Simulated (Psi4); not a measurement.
**CAM-LDA0/cc-pCVDZ (density fitting) run of CH3FMg (MgMeF)**

What is the electrostatic solvation energy at fixed shape (ddPCM, chloroform) of CH3FMg (MgMeF) at CAM-LDA0/cc-pCVDZ (density fitting)? 

The calculation is run with Psi4 1.11.

6 further runs of the same task are left out: 2 that didn't finish, 4 set aside as unsound or not needed.

**1. The molecule**

CH3FMg: 6 atoms, total charge 0, spin state singlet. As SMILES, `[CH3][Mg][F]`. The shape comes from GFN1-xTB, which is rough for such elements, and wasn't checked as a minimum.

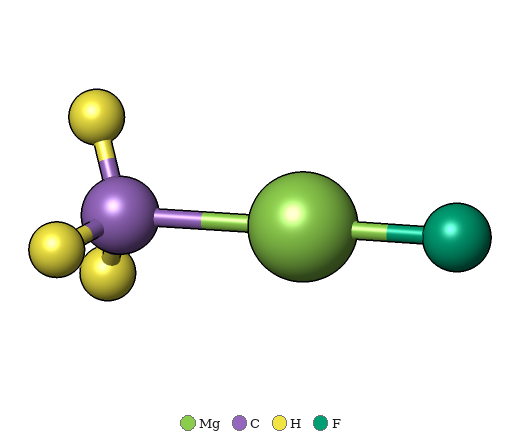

The structure, seen from a chosen angle (magnesium green, carbon purple, hydrogen yellow, fluorine teal).

**2. A single-point energy at CAM-LDA0/cc-pCVDZ (density fitting)**

calc.dat

```
memory 1.6 GB

molecule geom {
  0 1
  Mg    -0.017630     0.002740    -1.251670
  C      0.001890    -0.001730     0.779460
  H     -0.432200     0.921930     1.155870
  H      1.027010    -0.085090     1.134990
  H     -0.574530    -0.845550     1.153070
  F     -0.004540     0.007710    -2.971710
  symmetry c1
}

set globals {
  basis    cc-pCVDZ
  scf_type df
}

E = energy('cam-lda0')
```

Launch:

```
$ psi4 calc.dat calc.out -n 1
```

calc.out:

```text
[...]
  Running in c1 symmetry.
[...]
  Nuclear repulsion =   79.918315118910485
[...]
  Multiplicity = 1
[...]
  Nalpha       = 15
  Nbeta        = 15
[...]
    Number of basis functions: 78
[...]
    0.2500   Short-range LDA exchange with error function kernel (erfc) [omega = 0.3333]
[...]
   @DF-RKS iter   1:  -338.38434389793048   -5.92103e-01   1.13785e-02 DIIS/ADIIS
[...]
   @DF-RKS iter   8:  -338.73290616578032   -1.23520e-08   2.16030e-07 DIIS
[...]
    Orbital Energies [Eh]
    ---------------------
    Doubly Occupied:
       1A    -46.787823     2A    -24.610919     3A    -10.179205
       4A     -3.173772     5A     -1.915870     6A     -1.915869
       7A     -1.910761     8A     -1.136017     9A     -0.729270
      10A     -0.439669    11A     -0.439555    12A     -0.424023
      13A     -0.397612    14A     -0.397611    15A     -0.312938
[...]
  @DF-RKS Final Energy:  -338.73290616578032
   => Energetics <=
    Nuclear Repulsion Energy =             79.9183151189104848
    One-Electron Energy =                -632.3049987312922440
    Two-Electron Energy =                 236.6687051027115274
    DFT Exchange-Correlation Energy =     -23.0149276561101779
    Empirical Dispersion Energy =           0.0000000000000000
    VV10 Nonlocal Energy =                  0.0000000000000000
    Total Energy =                       -338.7329061657803209
[...]
 Multipole Moments:
 ------------------------------------------------------------------------------------
     Multipole            Electronic (a.u.)      Nuclear  (a.u.)        Total (a.u.)
 ------------------------------------------------------------------------------------
 L = 1.  Multiply by 2.5417464519 to convert [e a0] to [Debye]
 Dipole X            :         -0.0651068            0.0381739           -0.0269330
 Dipole Y            :          0.0180387           -0.0213299           -0.0032912
 Dipole Z            :         -7.6810735            8.4054552            0.7243817
 Magnitude           :                                                    0.7248897
[...]
```

Wall time 3.3 s (1 thread of Intel Xeon 6975P-C (Granite Rapids), shared host); peak memory 0.34 GiB.

**3. The energy at CAM-LDA0/cc-pCVDZ (density fitting, ddPCM chloroform)**

run.py

```python
import psi4

psi4.set_memory('1600 MB')
psi4.set_num_threads(1)
psi4.core.set_output_file('psi4.out', False)

molecule = psi4.geometry("""
Mg    -0.017630     0.002740    -1.251670
C      0.001890    -0.001730     0.779460
H     -0.432200     0.921930     1.155870
H      1.027010    -0.085090     1.134990
H     -0.574530    -0.845550     1.153070
F     -0.004540     0.007710    -2.971710
symmetry c1
""")

psi4.set_options({
    'basis': 'cc-pCVDZ',
    'scf_type': 'df',
    'ddx': True,
    'ddx_model': 'pcm',
    'ddx_solvent': 'chloroform',
    'ddx_radii_set': 'uff',
})

E, wfn = psi4.energy("cam-lda0", return_wfn=True)
print(f'cam-lda0 energy: {E:.10f} Eh')
```

Launch:

```
$ python run.py
```

psi4.out:

```text
[...]
  Running in c1 symmetry.
[...]
  Nuclear repulsion =   79.918315118910485
[...]
  Multiplicity = 1
[...]
  Nalpha       = 15
  Nbeta        = 15
[...]
    Number of basis functions: 78
[...]
    0.2500   Short-range LDA exchange with error function kernel (erfc) [omega = 0.3333]
[...]
   @DF-RKS iter   1:  -338.41670879340973   -6.29180e-01   1.13622e-02 ADIIS/DIIS
[...]
   @DF-RKS iter   8:  -338.75712556706276   -1.02178e-08   2.16740e-07 DIIS
[...]
    Orbital Energies [Eh]
    ---------------------
    Doubly Occupied:
       1A    -46.756500     2A    -24.599724     3A    -10.155681
       4A     -3.140601     5A     -1.882314     6A     -1.882313
       7A     -1.878594     8A     -1.126957     9A     -0.709491
      10A     -0.420810    11A     -0.420663    12A     -0.416302
      13A     -0.389914    14A     -0.389911    15A     -0.286892
[...]
  @DF-RKS Final Energy:  -338.75712556706276
   => Energetics <=
    Nuclear Repulsion Energy =             79.9183151189104848
    One-Electron Energy =                -632.1937169712100513
    Two-Electron Energy =                 236.5729209148535972
    DFT Exchange-Correlation Energy =     -23.0270798643401378
    Empirical Dispersion Energy =           0.0000000000000000
    VV10 Nonlocal Energy =                  0.0000000000000000
    DD Solvation Energy =                 -0.0275647652766805
    Total Energy =                       -338.7571255670627011
[...]
 Multipole Moments:
 ------------------------------------------------------------------------------------
     Multipole            Electronic (a.u.)      Nuclear  (a.u.)        Total (a.u.)
 ------------------------------------------------------------------------------------
 L = 1.  Multiply by 2.5417464519 to convert [e a0] to [Debye]
 Dipole X            :         -0.0776920            0.0381739           -0.0395181
 Dipole Y            :          0.0157739           -0.0213299           -0.0055560
 Dipole Z            :         -7.8462035            8.4054552            0.5592517
 Magnitude           :                                                    0.5606737
[...]
```

Standard output:

```text
cam-lda0 energy: -338.7571255671 Eh
```

Run time: 8.1 s. Hardware: 1 thread of Intel Xeon 6975P-C (Granite Rapids), shared host; peak memory 0.36 GiB.

**4. Outcome**

Level: CAM-LDA0/cc-pCVDZ (density fitting).

| quantity | value |
| --- | --- |
| gas phase: total energy | -338.73291 Eh |
| gas phase: dipole moment | 1.84 D |
| gas phase: HOMO energy | -8.52 eV |
| gas phase: LUMO energy | -0.46 eV |
| gas phase: HOMO–LUMO gap | 8.05 eV |
| ddPCM, chloroform: total energy | -338.75713 Eh |
| ddPCM, chloroform: dipole moment | 1.43 D |
| ddPCM, chloroform: HOMO energy | -7.81 eV |
| ddPCM, chloroform: LUMO energy | 0.19 eV |
| ddPCM, chloroform: HOMO–LUMO gap | 8.00 eV |
| ddPCM, chloroform: solvent term in the energy | -72.4 kJ/mol |
| energy change from gas to solvent at fixed shape | -0.659 eV |

The solvent model (ddPCM, chloroform) lowers the energy by 0.66 eV (−15.2 kcal/mol) at the same shape. It holds the electrostatic part alone, without cavity or dispersion terms.
